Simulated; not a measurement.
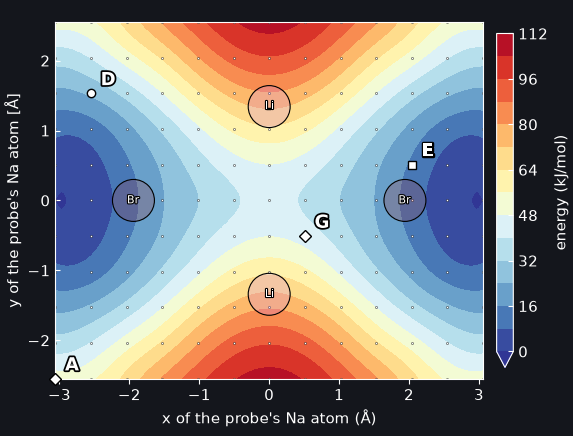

Br₂Li₂ with the probe Na+. The probe is moved over a plane parallel to the molecule's main plane, 2.70 Å above it. Coordinates scanned: (1) x of the probe's Na atom; (2) y of the probe's Na atom. Nothing is relaxed (molecule and probe rigid). The scan uses a 13 × 11 grid; 42 points were computed and 101 follow by symmetry. Energies are in kJ/mol, from the lowest grid point. Level of theory: RKS PBE-D4/def2-SVP.

The picture shows filled contours, dots at the grid points, labelled circles for the molecule's atoms, projected on the plane, lettered points. Between grid points the surface is interpolated.

Rank the lettered points by energy, lowest first.

E (14 kJ/mol), D (25 kJ/mol), G (44 kJ/mol), A (52 kJ/mol).

What kind of point is each of D, E, G: minimum, saddle, maximum or slope?

D: on a slope; E: on a slope; G: on a slope. (In these two coordinates alone; a stationary point may lie a little off the grid point.)

Run time: the run behind this (5 atoms in its input) needed 3.2 min of wall time on one thread of Arm Neoverse V2. Command: `dft run input.yaml --threads 1 --pin off --max-ram 2560MiB --backend cpu --events-out ev --progress --plain --runs-dir out`. The host was shared with other jobs. The program was a development build.
